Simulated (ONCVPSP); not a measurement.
## Ac: pseudopotential generation (part 2 of 2)

The same run, continued: actinium (Ac, Z = 89), core [Xe] 4f14 5d10, reference valence 6s2 6p6 6d1.5 7s1.5, valence charge 11. (This line and the method describe the unaltered input from which the odd one was made.) Method: ONCV potential, BLYP, fully relativistic, made with ONCVPSP 4.0.1.

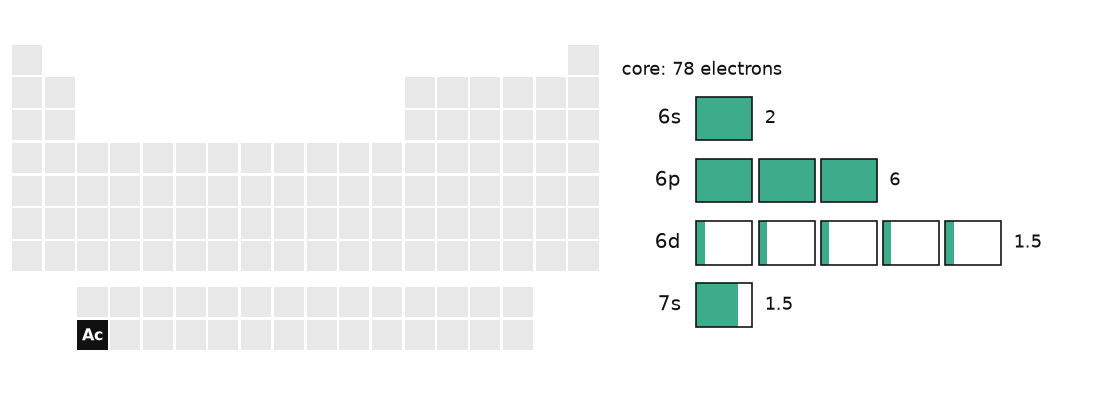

Left, the place of actinium in the periodic table; right, the valence shells of the reference configuration: a box for each of the 2l + 1 orbitals, shaded by the share of the shell that is filled, with the electron count at the right. The shells are those of the unaltered input.

**Output (extracts), continued**
```
    Total energies and differences
      AE_ref= -2.57872920E+04  AE_tst= -2.57872920E+04  dif=  0.00E+00
      PS_ref= -2.95906685E+01  PS_tst= -2.95906685E+01  dif= -3.55E-15
      PSP excitation error=  3.55E-15

Test configuration 1

   n   l kap    f        eae           eps        diff
   1   0  -1  2.0000-3928.49930870
   2   0  -1  2.0000 -724.42402556
   2   1  -2  4.0000 -578.12522030
   2   1   1  2.0000 -697.64366875
   3   0  -1  2.0000 -180.58302690
   3   1  -2  4.0000 -141.16572392
   3   1   1  2.0000 -168.45722263
   3   2  -3  6.0000 -116.16009292
   3   2   2  4.0000 -121.78733524
   4   0  -1  2.0000  -44.83863809
   4   1  -2  4.0000  -32.44853494
   4   1   1  2.0000  -39.44044179
   4   2  -3  6.0000  -22.50376012
   4   2   2  4.0000  -23.79898763
   4   3  -4  8.0000  -10.84197369
   4   3   3  6.0000  -11.16814856
   5   0  -1  2.0000   -9.60149018
   5   1  -2  4.0000   -6.00139605
   5   1   1  2.0000   -7.57167343
   5   2  -3  6.0000   -2.82442999
   5   2   2  4.0000   -3.05133368
   6   0  -1  2.0000   -1.47545291   -1.47463145    8.21E-04
   6   1  -2  4.0000   -0.66660259   -0.66649861    1.04E-04
   6   1   1  2.0000   -0.91363570   -0.91329967    3.36E-04
   6   2  -3  0.6000   -0.07062931   -0.07072818   -9.89E-05
   6   2   2  0.4000   -0.08436038   -0.08444783   -8.74E-05
   7   0  -1  2.0000   -0.13904810   -0.13899627    5.18E-05

    Total energies and differences
      AE_ref= -2.57872920E+04  AE_tst= -2.57873241E+04  dif= -3.21E-02
      PS_ref= -2.95906685E+01  PS_tst= -2.96227047E+01  dif= -3.20E-02
      PSP excitation error= -3.52E-05

Test configuration 2

   n   l kap    f        eae           eps        diff
   1   0  -1  2.0000-3928.71510571
   2   0  -1  2.0000 -724.63910272
   2   1  -2  4.0000 -578.34027663
   2   1   1  2.0000 -697.85879841
   3   0  -1  2.0000 -180.79807408
   3   1  -2  4.0000 -141.38076620
   3   1   1  2.0000 -168.67227266
   3   2  -3  6.0000 -116.37510646
   3   2   2  4.0000 -122.00234747
   4   0  -1  2.0000  -45.05363724
   4   1  -2  4.0000  -32.66350734
   4   1   1  2.0000  -39.65543863
   4   2  -3  6.0000  -22.71871199
   4   2   2  4.0000  -24.01394757
   4   3  -4  8.0000  -11.05692294
   4   3   3  6.0000  -11.38310147
   5   0  -1  2.0000   -9.81615081
   5   1  -2  4.0000   -6.21588942
   5   1   1  2.0000   -7.78628649
   5   2  -3  6.0000   -3.03859912
   5   2   2  4.0000   -3.26556588
   6   0  -1  2.0000   -1.68827638   -1.68827912   -2.74E-06
   6   1  -2  4.0000   -0.87742553   -0.87745294   -2.74E-05
   6   1   1  2.0000   -1.12573955   -1.12562998    1.10E-04
   6   2  -3  0.6000   -0.26176020   -0.26182864   -6.84E-05
   6   2   2  0.4000   -0.27833164   -0.27837174   -4.01E-05
   7   0  -1  1.0000   -0.31677962   -0.31681025   -3.06E-05

    Total energies and differences
      AE_ref= -2.57872920E+04  AE_tst= -2.57870982E+04  dif=  1.94E-01
      PS_ref= -2.95906685E+01  PS_tst= -2.93968224E+01  dif=  1.94E-01
      PSP excitation error= -1.27E-05

Test configuration 3

   n   l kap    f        eae           eps        diff
   1   0  -1  2.0000-3928.96764599
   2   0  -1  2.0000 -724.89065306
   2   1  -2  4.0000 -578.59179362
   2   1   1  2.0000 -698.11041621
   3   0  -1  2.0000 -181.04950949
   3   1  -2  4.0000 -141.63218863
   3   1   1  2.0000 -168.92371685
   3   2  -3  6.0000 -116.62650500
   3   2   2  4.0000 -122.25374805
   4   0  -1  2.0000  -45.30491266
   4   1  -2  4.0000  -32.91472676
   4   1   1  2.0000  -39.90671080
   4   2  -3  6.0000  -22.96989768
   4   2   2  4.0000  -24.26515055
   4   3  -4  8.0000  -11.30809996
   4   3   3  6.0000  -11.63428674
   5   0  -1  2.0000  -10.06669464
   5   1  -2  4.0000   -6.46609118
   5   1   1  2.0000   -8.03673212
   5   2  -3  6.0000   -3.28819754
   5   2   2  4.0000   -3.51528404
   6   0  -1  2.0000   -1.93490785   -1.93630977   -1.40E-03
   6   1  -2  4.0000   -1.11956484   -1.11988743   -3.23E-04
   6   1   1  2.0000   -1.37060647   -1.37081117   -2.05E-04
   6   2  -3  0.6000   -0.47964133   -0.47979943   -1.58E-04
   6   2   2  0.4000   -0.49913339   -0.49922317   -8.98E-05
   7   0  -1  0.0000   -0.51437304   -0.51437304    0.00E+00

    Total energies and differences
      AE_ref= -2.57872920E+04  AE_tst= -2.57866839E+04  dif=  6.08E-01
      PS_ref= -2.95906685E+01  PS_tst= -2.89824468E+01  dif=  6.08E-01
      PSP excitation error= -1.66E-04

Test configuration 4

   n   l kap    f        eae           eps        diff
   1   0  -1  2.0000-3928.67492928
   2   0  -1  2.0000 -724.59665468
   2   1  -2  4.0000 -578.29780318
   2   1   1  2.0000 -697.81657130
   3   0  -1  2.0000 -180.75581399
   3   1  -2  4.0000 -141.33852146
   3   1   1  2.0000 -168.63000627
   3   2  -3  6.0000 -116.33269992
   3   2   2  4.0000 -121.95992152
   4   0  -1  2.0000  -45.01163020
   4   1  -2  4.0000  -32.62150576
   4   1   1  2.0000  -39.61342689
   4   2  -3  6.0000  -22.67667209
   4   2   2  4.0000  -23.97190488
   4   3  -4  8.0000  -11.01489707
   4   3   3  6.0000  -11.34107246
   5   0  -1  2.0000   -9.77430811
   5   1  -2  4.0000   -6.17407546
   5   1   1  2.0000   -7.74445642
   5   2  -3  6.0000   -2.99656345
   5   2   2  4.0000   -3.22356453
   6   0  -1  2.0000   -1.64711941   -1.64914010   -2.02E-03
   6   1  -2  4.0000   -0.84087998   -0.84153175   -6.52E-04
   6   1   1  2.0000   -1.08655387   -1.08776184   -1.21E-03
   6   2  -3  1.2000   -0.23819184   -0.23810063    9.12E-05
   6   2   2  0.8000   -0.25354363   -0.25346763    7.60E-05
   7   0  -1  0.0000   -0.29937381   -0.29937381    0.00E+00

    Total energies and differences
      AE_ref= -2.57872920E+04  AE_tst= -2.57870463E+04  dif=  2.46E-01
      PS_ref= -2.95906685E+01  PS_tst= -2.93448515E+01  dif=  2.46E-01
      PSP excitation error= -1.75E-04
```

Outcome of the run: generated; the input is odd on purpose.

Run time: the ONCVPSP run behind this needed 12 s of wall time on one thread (processor not recorded). The command was `oncvpspr.x < Ac.dat > Ac.out`.
